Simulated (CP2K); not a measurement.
# NEXAFS of trifluorotoluene from linear-response TDDFT

Where do the core excitations of trifluorotoluene lie (C K edge), and which settings decide that?

Calculated with CP2K 2026.2; linear-response TDDFT with core-valence separation, all-electron GAPW.

## Step 1: Starting point

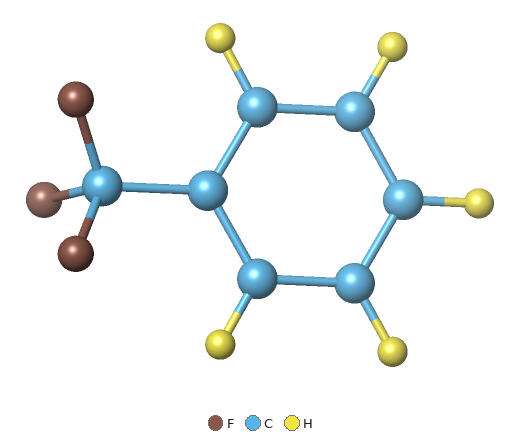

The starting structure, seen tilted (fluorine brown, carbon blue, hydrogen yellow).

Bond lengths: F1–C2 1.362 Å, C2–F3 1.363 Å, C2–F4 1.363 Å, C2–C5 1.508 Å, C5–C6 1.404 Å, C6–C7 1.396 Å, C7–C8 1.394 Å, C8–C9 1.394 Å, C5–C10 1.404 Å, C9–C10 1.396 Å, C6–H11 1.089 Å, C7–H12 1.087 Å, C8–H13 1.087 Å, C9–H14 1.087 Å. Angles: F1–C2–F3 105.9°, F1–C2–F4 105.9°, F1–C2–C5 112.4°, F3–C2–F4 105.7°, F3–C2–C5 113.2°, F4–C2–C5 113.2°, C2–C5–C6 120.6°, C2–C5–C10 120.6°, C6–C5–C10 118.9°, C5–C6–C7 120.5°, C5–C6–H11 120.2°, C7–C6–H11 119.3°, C6–C7–C8 120.0°, C6–C7–H12 120.0°.

## Step 2: Geometry

The start structure is a rough guess, built from the bonding pattern.

File run.inp:

```
&GLOBAL
  PROJECT mol
  RUN_TYPE GEO_OPT
  PRINT_LEVEL LOW
  PREFERRED_DIAG_LIBRARY SCALAPACK
&END GLOBAL
&MOTION
  &GEO_OPT
    OPTIMIZER BFGS
    MAX_ITER 60
    MAX_FORCE 6.0E-4
    MAX_DR 6.0E-3
    RMS_DR 3.0E-3
  &END GEO_OPT
&END MOTION
&FORCE_EVAL
  &DFT
    BASIS_SET_FILE_NAME BASIS_MOLOPT_UZH
    POTENTIAL_FILE_NAME POTENTIAL_UZH
    CHARGE 0
    &MGRID
      CUTOFF 320
      REL_CUTOFF 40
    &END MGRID
    &SCF
      EPS_SCF 1.0E-6
      MAX_SCF 60
    &END SCF
    &XC
      &XC_FUNCTIONAL PBE
      &END XC_FUNCTIONAL
    &END XC
  &END DFT
  &SUBSYS
    &CELL
      ABC 13 13 13
      PERIODIC XYZ
    &END CELL
    &TOPOLOGY
      &CENTER_COORDINATES
      &END CENTER_COORDINATES
    &END TOPOLOGY
    &COORD
      F     2.719300    0.361300   -1.181000
      C     2.200700    0.036900    0.035700
      F     2.714600    0.943300    0.914200
      F     2.758600   -1.160300    0.372000
      C     0.692700    0.007300    0.027900
      C     0.003600   -1.172200   -0.295600
      C    -1.391800   -1.192900   -0.323100
      C    -2.112300   -0.035300   -0.034600
      C    -1.440700    1.144900    0.279400
      C    -0.045300    1.168300    0.307600
      H     0.554600   -2.082900   -0.526500
      H    -1.917400   -2.111900   -0.571200
      H    -3.199200   -0.052300   -0.056800
      H    -2.004500    2.047900    0.500900
      H     0.467100    2.097900    0.551100
    &END COORD
    &KIND F
      BASIS_SET TZV2P-MOLOPT-PBE-GTH-q7
      POTENTIAL GTH-PBE-q7
    &END KIND
    &KIND C
      BASIS_SET TZV2P-MOLOPT-PBE-GTH-q4
      POTENTIAL GTH-PBE-q4
    &END KIND
    &KIND H
      BASIS_SET TZV2P-MOLOPT-PBE-GTH-q1
      POTENTIAL GTH-PBE-q1
    &END KIND
  &END SUBSYS
&END FORCE_EVAL
```

Launch:

```
$ OMP_NUM_THREADS=2 cp2k.psmp -i run.inp -o run.out
```

Numbers of over 12 decimals in the logs are rounded to 6 here.

The program printed:

```text
 [... set-up and first SCF ...]
    15 DIIS/Diag.  0.11E-05    1.5     0.00000037      -115.5250354152 -1.11E-11
  *** SCF run converged in    15 steps ***
  Electronic density on regular grids:        -54.0000023682       -0.0000023682
  Core density on regular grids:               53.9999999971       -0.0000000029
  Total charge density on r-space grids:       -0.0000023711
  Total charge density g-space grids:          -0.0000023711
  Overlap energy of the core charge distribution:               2.97413e-06
[...]
Total charge density on r-space grids:        0.0000064432
  Total charge density g-space grids:           0.0000064432
  Overlap energy of the core charge distribution:               2.90182e-06
  Self energy of the core charge distribution:               -293.413371
  Core Hamiltonian energy:                                     85.879237
  Hartree energy:                                             119.920469
  Exchange-correlation energy:                                -27.913398
  Total energy:                                              -115.527060
 ENERGY| Total FORCE_EVAL ( QS ) energy [hartree]           -115.527060
```

Elapsed: 9.5 min, on 2 threads of Arm Neoverse V1, shared host; peak memory 1.2 GiB.

The optimisation converged. Bond lengths (Å): F1–C2 1.368, C2–F3 1.372, C2–F4 1.373, C2–C5 1.507, C5–C6 1.400, C5–C10 1.401, C6–C7 1.397, C7–C8 1.398, C8–C9 1.398, C9–C10 1.395, C–H 1.089.

## Step 3: C K edge, PBEh(45%), aug-cc-pVDZ

One atom of each bonding pattern is excited: C2 (bonded to C and 3 F), C5 (bonded to 3 C), C6 (bonded to 2 C and H), counted 2 times, C7 (bonded to 2 C and H), counted 2 times and C8 (bonded to 2 C and H).

File run.inp:

```
&GLOBAL
  PROJECT mol
  RUN_TYPE ENERGY
  PRINT_LEVEL LOW
  PREFERRED_DIAG_LIBRARY SCALAPACK
&END GLOBAL
&FORCE_EVAL
  &DFT
    BASIS_SET_FILE_NAME EMSL_BASIS_SETS
    POTENTIAL_FILE_NAME POTENTIAL
    AUTO_BASIS RI_XAS MEDIUM
    CHARGE 0
    &MGRID
      CUTOFF 300
      REL_CUTOFF 50
      NGRIDS 5
    &END MGRID
    &QS
      METHOD GAPW
    &END QS
    &POISSON
      PERIODIC NONE
      PSOLVER WAVELET
    &END POISSON
    &SCF
      SCF_GUESS ATOMIC
      EPS_SCF 1.0E-07
      MAX_SCF 60
    &END SCF
    &XC
      &XC_FUNCTIONAL
        &HYB_GGA_XC_PBEH
          _BETA 0.45
        &END HYB_GGA_XC_PBEH
      &END XC_FUNCTIONAL
      &HF
        FRACTION 0.45
        &MEMORY
          MAX_MEMORY 6000
        &END MEMORY
      &END HF
    &END XC
    &XAS_TDP
      &DONOR_STATES
        DEFINE_EXCITED BY_INDEX
        ATOM_LIST 2 5 6 7 8
        STATE_TYPES 1s 1s 1s 1s 1s
        N_SEARCH 10
        LOCALIZE
      &END DONOR_STATES
      TAMM_DANCOFF T
      N_EXCITED 30
      GRID C 150 200
      &KERNEL
        RI_REGION 3
        &XC_FUNCTIONAL
          &HYB_GGA_XC_PBEH
            _BETA 0.45
          &END HYB_GGA_XC_PBEH
        &END XC_FUNCTIONAL
        &EXACT_EXCHANGE
          FRACTION 0.45
        &END EXACT_EXCHANGE
      &END KERNEL
    &END XAS_TDP
    &LOCALIZE
    &END LOCALIZE
  &END DFT
  &SUBSYS
    &CELL
      ABC 14 14 14
      PERIODIC NONE
    &END CELL
    &TOPOLOGY
      &CENTER_COORDINATES
      &END CENTER_COORDINATES
    &END TOPOLOGY
    &COORD
      F     2.740054    0.355654   -1.148011
      C     2.187737    0.034580    0.061945
      F     2.650041    0.981606    0.940260
      F     2.737922   -1.176663    0.400528
      C     0.681923    0.000064    0.028400
      C     0.009766   -1.181939   -0.302800
      C    -1.386776   -1.193359   -0.342720
      C    -2.109978   -0.031057   -0.058225
      C    -1.433586    1.150222    0.260385
      C    -0.038967    1.169092    0.303864
      H     0.575156   -2.087785   -0.515958
      H    -1.910936   -2.115732   -0.591043
      H    -3.199410   -0.047561   -0.081315
      H    -1.993292    2.057927    0.483801
      H     0.490347    2.084948    0.560891
    &END COORD
    &KIND F
      BASIS_SET aug-cc-pVDZ
      POTENTIAL ALL
    &END KIND
    &KIND C
      BASIS_SET aug-cc-pVDZ
      POTENTIAL ALL
    &END KIND
    &KIND H
      BASIS_SET aug-cc-pVDZ
      POTENTIAL ALL
    &END KIND
  &END SUBSYS
&END FORCE_EVAL
```

The program printed:

```text
[banner, memory and clock lines left out]
 [... set-up lines ...]
 [... banner ...]
 TOTAL NUMBERS AND MAXIMUM NUMBERS
  Total number of            - Atomic kinds:                                   3
                             - Atoms:                                         15
                             - Shell sets:                                   105
                             - Shells:                                       115
                             - Primitive Cartesian functions:                205
                             - Cartesian basis functions:                    295
                             - Spherical basis functions:                    275
  Maximum angular momentum of the orbital basis functions:                     2
 SCF PARAMETERS         Density guess:                                    ATOMIC
                        max_scf:                                              60
                        max_scf_history:                                       0
                        max_diis:                                              4
                        eps_scf:                                        1.00E-07
                        eps_scf_history:                                0.00E+00
                        eps_diis:                                       1.00E-01
                        eps_eigval:                                     1.00E-05
                        level_shift [a.u.]:                             0.000000
                        Mixing method:                           DIRECT_P_MIXING
                        No outer SCF
 Extrapolation method: initial_guess
 Number of electrons:                                                         74
 Number of occupied orbitals:                                                 37
 Number of molecular orbitals:                                                37
 Number of orbital functions:                                                275
 Number of independent orbital functions:                                    275
 SCF WAVEFUNCTION OPTIMIZATION
  Step     Update method      Time    Convergence         Total energy    Change
     1 P_Mix/Diag. 0.40E+00   47.4     4.88048778      -571.4904942044 -5.71E+02
     2 P_Mix/Diag. 0.40E+00    6.9     2.80089926      -570.0997005396  1.39E+00
     3 P_Mix/Diag. 0.40E+00    7.0     1.62394659      -569.4588639689  6.41E-01
     4 P_Mix/Diag. 0.40E+00    6.9     0.95192614      -569.1488014090  3.10E-01
     5 P_Mix/Diag. 0.40E+00    6.9     0.56051700      -568.9904163610  1.58E-01
     6 P_Mix/Diag. 0.40E+00    6.9     0.33170434      -568.9056487787  8.48E-02
     7 P_Mix/Diag. 0.40E+00    6.9     0.19800479      -568.8586100062  4.70E-02
     8 P_Mix/Diag. 0.40E+00    6.9     0.11824769      -568.8318166401  2.68E-02
     9 P_Mix/Diag. 0.40E+00    6.9     0.07062186      -568.8162787890  1.55E-02
    10 DIIS/Diag.  0.94E-03    6.9     0.05145232      -568.8071600570  9.12E-03
    11 DIIS/Diag.  0.20E-04    7.0     0.00028261      -568.7938005353  1.34E-02
    12 DIIS/Diag.  0.12E-04    6.9     0.00008565      -568.7938005381 -2.85E-09
    13 DIIS/Diag.  0.42E-05    6.8     0.00004914      -568.7938005390 -8.95E-10
    14 DIIS/Diag.  0.17E-05    6.8     0.00001276      -568.7938005391 -6.04E-11
    15 DIIS/Diag.  0.39E-06    6.8     0.00000291      -568.7938005391 -1.44E-11
    16 DIIS/Diag.  0.50E-06    6.8     0.00000090      -568.7938005391  2.27E-13
    17 DIIS/Diag.  0.47E-07    6.8     0.00000028      -568.7938005391 -1.14E-12
    18 DIIS/Diag.  0.47E-07    6.9     0.00000005      -568.7938005391  1.14E-13
  *** SCF run converged in    18 steps ***
  Electronic density on regular grids:        -51.7495389313       22.2504610687
  Core density on regular grids:               74.0000000000        0.0000000000
  Hard and soft densities (Lebedev):         -367.2114553044     -344.9609973611
  Total Rho_soft + Rho1_hard - Rho1_soft      -73.9999968746
  Total charge density (r-space):               0.0000031254
  Total Rho_soft + Rho0_soft (g-space):         0.0000027773
  Overlap energy of the core charge distribution:               1.15545e-05
  Self energy of the core charge distribution:               -524.531765
  Core Hamiltonian energy:                                    -63.407207
  Hartree energy:                                             145.741366
  Exchange-correlation energy:                                -14.676285
  Hartree-Fock Exchange energy:                               -30.686293
  GAPW| Exc from hard and soft atomic rho1:                   -25.263819
  GAPW| local Eh = 1 center integrals:                        -55.969809
  Total energy:                                              -568.793801
  !===========================================================================!
  !                              XAS TDP                                      !
  !    Starting TDDFPT driven X-rays absorption spectroscopy calculations     !
  !===========================================================================!
  # Create and initialize the XAS_TDP environment
 LOCALIZE| The spread relative to a set of orbitals is computed
 LOCALIZE| Orbitals to be localized: Those with index between          1 and       10
 LOCALIZE| Spread defined by the Berry phase operator
[...]
[... set-up lines ...]
  XAS_TDP| Exact Exchange Kernel: Yes
  EXACT_EXCHANGE| Scale: 0.450
  EXACT_EXCHANGE| Potential : Coulomb
  EXACT_EXCHANGE| EPS_SCREENING: 1.0E-08
  XAS_TDP| Overlap matrix occupation:  1.00
  # Localizing core orbitals for better identification
    Spread Functional     sum_in -w_i ln(|z_in|^2)    sum_in w_i(1-|z_in|^2)
                          sum_in w_i(1-|z_in|^2)/n
    Initial Spread (Berry) :                 3.5634012863        3.5052250732
                                             0.3505225073
    Localization by iterative Jacobi rotation
    Localization  for spin   1 converged in      3 iterations
    Spread Functional     sum_in -w_i ln(|z_in|^2)    sum_in w_i(1-|z_in|^2)
                          sum_in w_i(1-|z_in|^2)/n
    Total Spread (Berry) :                   0.8143623194        0.8136760147
                                             0.0813676015
  # Diagonalize localized MOs wrt the KS matrix in the subspace of each excited
    atom for better donor state identification.
  # Assign the relevant subset of the   10  lowest energy MOs to excited atoms
                    Associated    Associated        Distance to   MO spread (Ang^2)
  Spin  MO index    atom index     atom kind    MO center (Ang)   -w_i ln(|z_ij|^2)
     1         4             2             C          1.587E-04           2.751E-02
     1         5             5             C          2.761E-05           2.757E-02
     1         6             6             C          1.848E-05           2.757E-02
     1         8             8             C          1.513E-06           2.757E-02
     1         9             7             C          5.195E-06           2.757E-02
  # Integrating the xc kernel on the atomic grids ...
      Excited atom, natoms in RI_REGION:
                 2                    9
                 5                   12
                 6                   10
                 7                    9
                 8                    9
  # Computing the RI 3-center Coulomb integrals ...
  # Computing the RI 3-center Exchange integrals for batch    1(/   3) of 2 atoms of kind: C
  # Start of calculations for donor state of type 1s for atom   6 of kind C
    The following localized MO(s) have been associated with the donor state(s)
    based on the overlap with the components of a minimal STO basis:
                                             Spin   MO index     overlap(sum)
                                                1          6          0.97311
    The next best overlap for spin 1 is 0.00000 for MO with index    1
    Mulliken population analysis retricted to the associated MO(s) yields:
                                                  Spin  MO index     charge
                                                     1         6      0.971
    Calculations done:
    First singlet XAS excitation energy (eV):                281.301632
  # Start of calculations for donor state of type 1s for atom   7 of kind C
    The following localized MO(s) have been associated with the donor state(s)
    based on the overlap with the components of a minimal STO basis:
                                             Spin   MO index     overlap(sum)
                                                1          9          0.97653
    The next best overlap for spin 1 is 0.00000 for MO with index    1
    Mulliken population analysis retricted to the associated MO(s) yields:
                                                  Spin  MO index     charge
                                                     1         9      0.975
    Calculations done:
    First singlet XAS excitation energy (eV):                281.414567
  # Computing the RI 3-center Exchange integrals for batch    2(/   3) of 1 atoms of kind: C
  # Start of calculations for donor state of type 1s for atom   8 of kind C
    The following localized MO(s) have been associated with the donor state(s)
    based on the overlap with the components of a minimal STO basis:
                                             Spin   MO index     overlap(sum)
                                                1          8          0.97700
    The next best overlap for spin 1 is 0.00000 for MO with index    1
    Mulliken population analysis retricted to the associated MO(s) yields:
                                                  Spin  MO index     charge
                                                     1         8      0.975
    Calculations done:
    First singlet XAS excitation energy (eV):                281.212341
  # Computing the RI 3-center Exchange integrals for batch    3(/   3) of 2 atoms of kind: C
  # Start of calculations for donor state of type 1s for atom   2 of kind C
    The following localized MO(s) have been associated with the donor state(s)
    based on the overlap with the components of a minimal STO basis:
                                             Spin   MO index     overlap(sum)
                                                1          4          0.99130
    The next best overlap for spin 1 is 0.00000 for MO with index    1
    Mulliken population analysis retricted to the associated MO(s) yields:
                                                  Spin  MO index     charge
                                                     1         4      0.991
    Calculations done:
    First singlet XAS excitation energy (eV):                288.929888
  # Start of calculations for donor state of type 1s for atom   5 of kind C
    The following localized MO(s) have been associated with the donor state(s)
    based on the overlap with the components of a minimal STO basis:
                                             Spin   MO index     overlap(sum)
                                                1          5          0.97548
    The next best overlap for spin 1 is 0.00000 for MO with index    1
    Mulliken population analysis retricted to the associated MO(s) yields:
                                                  Spin  MO index     charge
                                                     1         5      0.974
    Calculations done:
    First singlet XAS excitation energy (eV):                281.672898
  !===========================================================================!
  !     End of TDDFPT driven X-rays absorption spectroscopy calculations      !
  !===========================================================================!
 ENERGY| Total FORCE_EVAL ( QS ) energy [hartree]           -568.793801
```

It took 3.3 min on 2 threads; peak memory 4.1 GiB.

275 basis functions. The leading line of an atom is its first one with 35 % of the strongest within 2.5 eV of its lowest line over the strength cut. The first lines with a strength over 0.0015, states within 0.01 eV together:

| atom | energy (eV) | states | strength, one atom |
| --- | --- | --- | --- |
| C2 (bonded to C and 3 F) | 288.93 | 1 | 0.0470 |
|  | 290.00 | 1 | 0.0876 |
|  | 290.98 | 1 | 0.0026 |
|  | 291.64 | 1 | 0.0220 |
|  | 291.91 | 1 | 0.0400 |
|  | 292.27 | 1 | 0.0219 |
|  | 292.88 | 1 | 0.0192 |
| C5 (bonded to 3 C) | 281.67 | 1 | 0.0467 |
|  | 286.58 | 1 | 0.0079 |
|  | 286.79 | 1 | 0.0020 |
|  | 286.83 | 1 | 0.0024 |
|  | 287.73 | 1 | 0.0016 |
|  | 287.98 | 1 | 0.0037 |
|  | 288.28 | 1 | 0.0084 |
| C6 (bonded to 2 C and H), 2 alike | 281.30 | 1 | 0.0536 |
|  | 284.89 | 1 | 0.0103 |
|  | 285.79 | 1 | 0.0039 |
|  | 286.35 | 1 | 0.0024 |
|  | 286.43 | 1 | 0.0030 |
|  | 287.32 | 1 | 0.0039 |
|  | 287.53 | 1 | 0.0050 |
| C7 (bonded to 2 C and H), 2 alike | 281.42 | 1 | 0.0522 |
|  | 284.50 | 1 | 0.0116 |
|  | 285.63 | 1 | 0.0018 |
|  | 286.22 | 1 | 0.0039 |
|  | 286.25 | 1 | 0.0018 |
|  | 287.28 | 1 | 0.0040 |
|  | 287.32 | 1 | 0.0070 |
| C8 (bonded to 2 C and H) | 281.21 | 1 | 0.0527 |
|  | 284.52 | 1 | 0.0117 |
|  | 285.79 | 1 | 0.0033 |
|  | 286.27 | 1 | 0.0038 |
|  | 287.25 | 1 | 0.0081 |
|  | 287.31 | 1 | 0.0043 |
|  | 288.68 | 1 | 0.0032 |

On this uncorrected scale the thresholds (GW2X ionisation energy less its shift, from the run below) lie at C2 293.2, C5 287.1, C6 286.8, C7 286.7 and C8 286.7 eV; lines above them are discretised continuum.

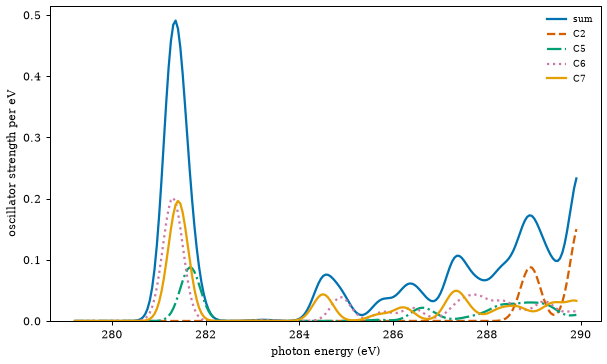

The C K spectrum of all atoms, Gaussian full width 0.5 eV.

(Part 1 of 2 ends here.)

[Banner, clock and machine lines of the logs are left out without a mark of their own.]

[Logs are printed without paths, hosts, clocks, repeated set-up lines and the standing remarks that a program may print on its own settings, such as how far it seeks lower states.]

[Hosts, paths, dates, database ids (printed as entryN), source tags and the programs' standing remarks are cut or masked in the printed files.]
